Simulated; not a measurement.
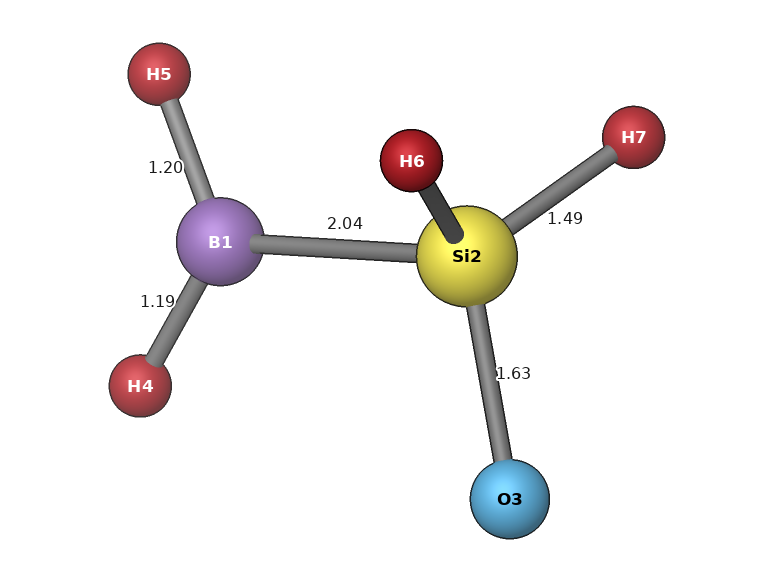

The numbers beside the sticks are distances in Å. Sticks don't show bond order. Charge 0, doublet. Computed geometry: PBE0-D4/def2-TZVP optimisation. No frequency run is at hand to confirm it as a minimum.

> Assign a bond order to each marked bond.

B1–Si2 single; B1–H4 single; B1–H5 single; Si2–O3 single; Si2–H7 single. This is one Lewis structure.

> Give the structure as SMILES.

B[SiH2][O]

Run time: the PBE0-D4/def2-TZVP relaxation behind this (7 atoms in its input) took 38 s (wall time) on 2 threads of Arm Neoverse V2. The host was shared, so the time is rough. The program was a development build.
